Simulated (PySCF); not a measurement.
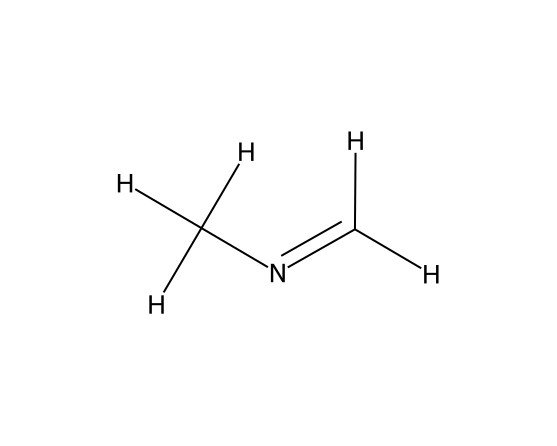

Figure made from data computed with PySCF.

Skeletal drawing of a molecule.

### Transcribe the drawing into SMILES.

C=NC

### Give the formula, hydrogens included.

C2H5N.

### An optimisation with PBE0-D3(BJ)/def2-SVP gave a structure of which point group?

Cs.

Timing: the PBE0-D3(BJ)/def2-SVP geometry optimisation behind this (8 atoms in its input) needed 8.7 s of wall time on one thread (processor not recorded).
